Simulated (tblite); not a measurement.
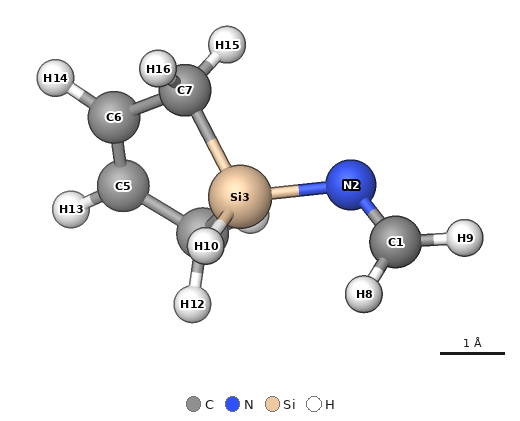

Fig. 1: The input geometry (ball-and-stick view, seen at a tilt; atoms are numbered from 1 in the order of the input).

**C5H9NSi: geometry relaxation**

The run: geometry relaxation of C5H9NSi, SMILES C=N[SiH]1CC=CC1. Method and program: GFN2-xTB geometry optimisation, gas phase (tblite 0.8.0).

It belongs to a series of runs on one base structure; here: H on Si replaced by N=CH2.

What the program printed
```
step      E/eV     max force
  0    -540.67357    4.016
  1    -540.83996    3.089
  2    -540.97052    0.554
  3    -540.99418    0.779
  4    -541.02848    0.582
  5    -541.05241    0.354
  6    -541.06324    0.260
  7    -541.07617    0.262
  8    -541.08630    0.281
  9    -541.09528    0.264
 10    -541.10088    0.189
 11    -541.10549    0.167
 12    -541.11062    0.220
 13    -541.11735    0.246
 14    -541.12316    0.176
 15    -541.12650    0.156
 16    -541.12928    0.129
 17    -541.13237    0.209
 18    -541.13570    0.232
 19    -541.13906    0.180
 20    -541.14194    0.128
 21    -541.14464    0.127
 22    -541.14773    0.138
 23    -541.15163    0.174
 24    -541.15645    0.196
 25    -541.16261    0.256
 26    -541.17059    0.319
 27    -541.17869    0.272
 28    -541.18459    0.209
 29    -541.18859    0.160
 30    -541.19137    0.312
 31    -541.19448    0.182
 32    -541.19771    0.155
 33    -541.20152    0.123
 34    -541.20272    0.120
 35    -541.20489    0.186
 36    -541.20820    0.181
 37    -541.21084    0.153
 38    -541.21312    0.131
 39    -541.21500    0.110
 40    -541.21658    0.102
 41    -541.21816    0.115
 42    -541.21954    0.083
 43    -541.22053    0.084
 44    -541.22147    0.083
 45    -541.22286    0.083
 46    -541.22452    0.074
 47    -541.22584    0.074
 48    -541.22684    0.084
 49    -541.22779    0.083
 50    -541.22883    0.076
 51    -541.22988    0.073
 52    -541.23101    0.082
 53    -541.23224    0.096
 54    -541.23375    0.107
 55    -541.23521    0.080
 56    -541.23631    0.077
 57    -541.23693    0.052
 58    -541.23743    0.054
 59    -541.23788    0.041
 60    -541.23817    0.027
 61    -541.23833    0.028
 62    -541.23852    0.032
 63    -541.23871    0.037
 64    -541.23889    0.030
 65    -541.23899    0.024
 66    -541.23908    0.025
 67    -541.23918    0.029
 68    -541.23931    0.035
 69    -541.23944    0.033
 70    -541.23955    0.029
 71    -541.23965    0.037
 72    -541.23976    0.039
 73    -541.23990    0.034
 74    -541.24004    0.030
 75    -541.24015    0.025
 76    -541.24023    0.025
 77    -541.24034    0.027
 78    -541.24051    0.041
 79    -541.24079    0.052
 80    -541.24121    0.057
 81    -541.24168    0.063
 82    -541.24210    0.049
 83    -541.24240    0.038
 84    -541.24262    0.035
 85    -541.24279    0.039
 86    -541.24293    0.041
 87    -541.24307    0.028
 88    -541.24323    0.022
 89    -541.24330    0.021
 90    -541.24335    0.014
 91    -541.24338    0.012
 92    -541.24340    0.012
 93    -541.24343    0.011
 94    -541.24346    0.012
 95    -541.24348    0.010
```

Trajectory as extended XYZ (Å, eV, eV/Å), 7 of the 96 frames kept, from step=0 to step=95
```
16
Properties=species:S:1:pos:R:3:forces:R:3 step=0 energy=-540.67357
C     2.9639   -0.7609   -0.0106   -2.0810   1.0100  -1.1400
N     1.8947   -0.2664   -0.5543    1.9940  -0.9500   1.6430
Si    0.5536    0.1308    0.5060    0.7460   0.3740  -1.1660
C    -0.8013   -1.1447    0.3183    0.7820  -1.4350   0.3420
C    -1.9723   -0.2724    0.4352   -2.6710  -2.8510   0.9310
C    -1.8728    0.9747    0.1557   -0.7490   3.0050  -0.6320
C    -0.5400    1.4905   -0.2559    0.5330   0.1330   0.6200
H     2.9990   -0.9044    1.0679    0.4590  -0.0890  -0.1340
H     3.8260   -1.0275   -0.6205   -0.2960   0.0500   0.1270
H     0.8914    0.3966    1.8854    0.1050   0.0710   0.4750
H    -0.7035   -1.6246   -0.6853   -0.3580   0.0740   0.8200
H    -0.7509   -1.9170    1.1341   -0.2870   0.4120  -0.9710
H    -2.9661   -0.7180    0.7580    1.2020   0.4100  -0.4110
H    -2.7286    1.6845    0.2179    0.6930  -0.5850  -0.1000
H    -0.4258    1.5136   -1.3460   -0.0920   0.4460   0.3800
H    -0.3750    2.4541    0.2499    0.0190  -0.0750  -0.7820
16
Properties=species:S:1:pos:R:3:forces:R:3 step=16 energy=-541.12928
C     3.0411   -0.7637   -0.0070    0.0290  -0.0150  -0.0320
N     1.9588   -0.2943   -0.4208   -0.0010  -0.0440   0.0130
Si    0.5684    0.1419    0.5094   -0.0050  -0.0410  -0.0360
C    -0.8174   -1.1530    0.3496   -0.0980  -0.0190   0.0180
C    -2.0368   -0.2894    0.4176   -0.0650   0.0010  -0.0040
C    -1.9070    0.9967    0.1464   -0.0240  -0.0390  -0.0020
C    -0.5458    1.5061   -0.2117    0.0230   0.0100   0.0100
H     3.2948   -0.9273    1.0474   -0.0280   0.0770  -0.1000
H     3.8079   -1.0466   -0.7233   -0.0230   0.0190  -0.0150
H     0.8750    0.4026    1.9226   -0.0430   0.0280   0.1020
H    -0.8112   -1.6726   -0.6103    0.1120  -0.0200  -0.0070
H    -0.8346   -1.9186    1.1213    0.0300  -0.0330   0.0630
H    -2.9864   -0.7370    0.6630   -0.0780  -0.0650   0.0050
H    -2.7460    1.6755    0.1562   -0.0010   0.0690  -0.0340
H    -0.4771    1.5861   -1.2977    0.1030   0.0170   0.0010
H    -0.3913    2.5024    0.1936    0.0680   0.0560   0.0180
16
Properties=species:S:1:pos:R:3:forces:R:3 step=32 energy=-541.19771
C     3.0422   -0.7048   -0.1233   -0.0930   0.0800  -0.0430
N     1.8431   -0.4178   -0.3178   -0.0610   0.0560   0.0220
Si    0.5351    0.0750    0.6830    0.0000  -0.0180   0.0670
C    -0.8733   -1.1872    0.4522    0.0530  -0.0020   0.0050
C    -2.0651   -0.2925    0.3270   -0.0020   0.0040   0.0050
C    -1.8688    0.9854    0.0546   -0.0260   0.0070   0.0000
C    -0.4660    1.4751   -0.1318    0.0390  -0.0390   0.0160
H     3.5429   -0.6664    0.8461    0.0250   0.0000   0.0040
H     3.6464   -1.0040   -0.9744    0.0750  -0.0500   0.0240
H     0.7282    0.4069    2.1127    0.0740  -0.0920  -0.1000
H    -0.7451   -1.7645   -0.4663   -0.0150  -0.0040   0.0210
H    -1.0078   -1.9077    1.2586    0.0340   0.0480   0.0170
H    -3.0479   -0.7188    0.4584   -0.0660  -0.0070  -0.0200
H    -2.6822    1.6871   -0.0448   -0.0560   0.0510  -0.0640
H    -0.2582    1.5856   -1.1985    0.0240  -0.0090   0.0480
H    -0.3311    2.4576    0.3204   -0.0070  -0.0250  -0.0030
16
Properties=species:S:1:pos:R:3:forces:R:3 step=48 energy=-541.22684
C     3.0073   -0.6312   -0.2019   -0.0150  -0.0410   0.0190
N     1.7758   -0.4671   -0.3238    0.0170   0.0270   0.0010
Si    0.5288    0.0212    0.7585    0.0070   0.0330  -0.0290
C    -0.9210   -1.1891    0.5429    0.0340  -0.0280   0.0040
C    -2.0838   -0.2879    0.2709    0.0110  -0.0440  -0.0410
C    -1.8464    0.9770   -0.0241   -0.0260  -0.0100   0.0150
C    -0.4277    1.4540   -0.0563   -0.0040   0.0160  -0.0130
H     3.5654   -0.4751    0.7261    0.0050  -0.0090  -0.0390
H     3.5860   -0.9634   -1.0612   -0.0040   0.0370   0.0340
H     0.8584    0.2536    2.1752   -0.0050   0.0420  -0.0300
H    -0.7574   -1.8378   -0.3191   -0.0430  -0.0650   0.0130
H    -1.1199   -1.8348    1.3962    0.0050  -0.0120   0.0240
H    -3.0783   -0.7099    0.2936   -0.0260   0.0140   0.0010
H    -2.6364    1.6756   -0.2574   -0.0080   0.0430  -0.0130
H    -0.1205    1.5996   -1.0934    0.0160   0.0110  -0.0210
H    -0.3377    2.4242    0.4298    0.0370  -0.0140   0.0740
16
Properties=species:S:1:pos:R:3:forces:R:3 step=63 energy=-541.23871
C     3.0028   -0.6083   -0.2382    0.0030  -0.0150  -0.0070
N     1.7652   -0.4954   -0.3555   -0.0010   0.0030  -0.0070
Si    0.5291   -0.0166    0.7430   -0.0210  -0.0090   0.0100
C    -0.9497   -1.2056    0.5858    0.0020   0.0070  -0.0020
C    -2.0846   -0.2975    0.2200    0.0060  -0.0120   0.0030
C    -1.8277    0.9655   -0.0686   -0.0120   0.0060  -0.0120
C    -0.4109    1.4486   -0.0238   -0.0240   0.0180  -0.0040
H     3.5592   -0.4253    0.6847    0.0060  -0.0100  -0.0040
H     3.5927   -0.9103   -1.0994    0.0050  -0.0030  -0.0020
H     0.9080    0.2419    2.1426   -0.0110  -0.0120   0.0080
H    -0.8115   -1.9522   -0.1990    0.0040   0.0090   0.0360
H    -1.1821   -1.7500    1.5019    0.0170   0.0030  -0.0210
H    -3.0848   -0.7092    0.1920    0.0260   0.0060  -0.0020
H    -2.6014    1.6667   -0.3507    0.0050  -0.0060  -0.0050
H    -0.0717    1.6871   -1.0330    0.0010   0.0020  -0.0040
H    -0.3402    2.3695    0.5543   -0.0050   0.0130   0.0120
16
Properties=species:S:1:pos:R:3:forces:R:3 step=79 energy=-541.24079
C     2.9953   -0.6202   -0.2550   -0.0220   0.0150  -0.0120
N     1.7593   -0.4773   -0.3591    0.0320  -0.0140  -0.0040
Si    0.5319   -0.0056    0.7508   -0.0120   0.0470  -0.0200
C    -0.9419   -1.1974    0.6030   -0.0230  -0.0060   0.0020
C    -2.0743   -0.3048    0.1972    0.0010   0.0080   0.0000
C    -1.8232    0.9589   -0.0934   -0.0080   0.0190   0.0100
C    -0.4146    1.4636   -0.0070   -0.0330  -0.0020  -0.0080
H     3.5665   -0.4632    0.6636   -0.0090  -0.0140   0.0070
H     3.5703   -0.9176   -1.1274    0.0090  -0.0100  -0.0130
H     0.9061    0.2251    2.1553    0.0140   0.0240   0.0180
H    -0.7994   -1.9754   -0.1475    0.0180  -0.0060  -0.0150
H    -1.1808   -1.7057    1.5365   -0.0110  -0.0240   0.0220
H    -3.0688   -0.7283    0.1475    0.0210   0.0120  -0.0130
H    -2.5958    1.6506   -0.4015    0.0030  -0.0150  -0.0020
H    -0.0627    1.7352   -1.0047    0.0140  -0.0100   0.0460
H    -0.3756    2.3710    0.5975    0.0060  -0.0230  -0.0180
16
Properties=species:S:1:pos:R:3:forces:R:3 step=95 energy=-541.24348
C     2.9699   -0.6493   -0.2780   -0.0020  -0.0040   0.0040
N     1.7419   -0.4412   -0.3602    0.0040  -0.0010  -0.0010
Si    0.5366    0.0291    0.7752   -0.0020   0.0030  -0.0050
C    -0.9218   -1.1851    0.6277   -0.0050  -0.0030   0.0000
C    -2.0538   -0.3193    0.1663    0.0010   0.0020  -0.0020
C    -1.8202    0.9485   -0.1203    0.0050   0.0050   0.0000
C    -0.4299    1.4870    0.0242    0.0020   0.0010  -0.0010
H     3.5563   -0.5623    0.6405    0.0010   0.0040  -0.0030
H     3.5208   -0.9402   -1.1689   -0.0040  -0.0020   0.0030
H     0.9330    0.2691    2.1730    0.0000   0.0000  -0.0030
H    -0.7467   -1.9814   -0.0973    0.0030   0.0050   0.0010
H    -1.1800   -1.6721    1.5685    0.0010   0.0000   0.0020
H    -3.0348   -0.7646    0.0722    0.0020  -0.0020   0.0000
H    -2.5952    1.6182   -0.4675   -0.0020   0.0000   0.0020
H    -0.0497    1.7937   -0.9515   -0.0030   0.0020   0.0080
H    -0.4339    2.3788    0.6520   -0.0020  -0.0090  -0.0050
```

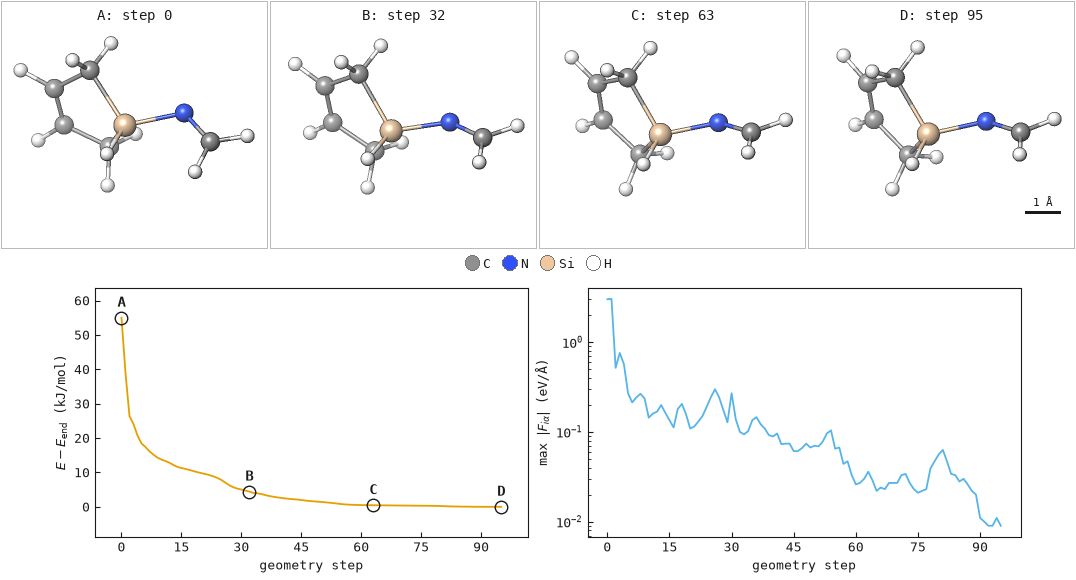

Fig. 2: Frames of the relaxation (ball-and-stick view, seen at a tilt) above the curves, on which the letters mark them (steps are counted from 0).

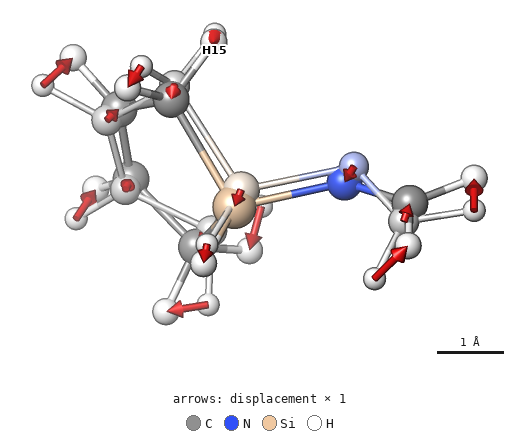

Fig. 3: Start (faint) and end (solid) with the displacements as red arrows, at true length (ball-and-stick view, seen at a tilt). The two geometries are laid on each other by the best rigid fit. The energy falls by 55.0 kJ/mol in 95 geometry steps. The largest force component goes from 3 to 0.009 eV/Å. H8 moves most after the best rigid fit: 0.79 Å. By element the largest moves are H 0.79 Å, C 0.34 Å, N 0.30 Å, Si 0.28 Å. Among the contacts that change: C5–H13 1.136 → 1.081 Å, C1–N2 1.297 → 1.248 Å, C5–C6 1.282 → 1.321 Å, N2–Si3 1.755 → 1.721 Å. Among the angles that change: C1–N2–Si3 117.6° → 133.7°, H15–C7–H16 115.0° → 106.6°, N2–C1–H8 119.5° → 124.7°. (Atoms are counted from 1 in the order of the input.)

This output came from the following input.

Input file
```
{"job": {"kind": "relax", "xc": "GFN2-xTB", "basis": "xTB"}, "charge": 0, "multiplicity": 1}
C      2.963900    -0.760900    -0.010600
N      1.894700    -0.266400    -0.554300
Si     0.553600     0.130800     0.506000
C     -0.801300    -1.144700     0.318300
C     -1.972300    -0.272400     0.435200
C     -1.872800     0.974700     0.155700
C     -0.540000     1.490500    -0.255900
H      2.999000    -0.904400     1.067900
H      3.826000    -1.027500    -0.620500
H      0.891400     0.396600     1.885400
H     -0.703500    -1.624600    -0.685300
H     -0.750900    -1.917000     1.134100
H     -2.966100    -0.718000     0.758000
H     -2.728600     1.684500     0.217900
H     -0.425800     1.513600    -1.346000
H     -0.375000     2.454100     0.249900
```

The first line tells a small driver script what to run in tblite; the rest is the geometry in Å.

Run as:
```bash
OMP_NUM_THREADS=1 python <driver script> task.json out
```

Key numbers

- outcome: converged
- total energy: −541.2435 eV
- hardware: 1 CPU thread, shared host
- wall time: 1 s
- peak memory: 0.18 GiB

Hardware used: one thread of Arm Neoverse N1. The machine was shared with other jobs.
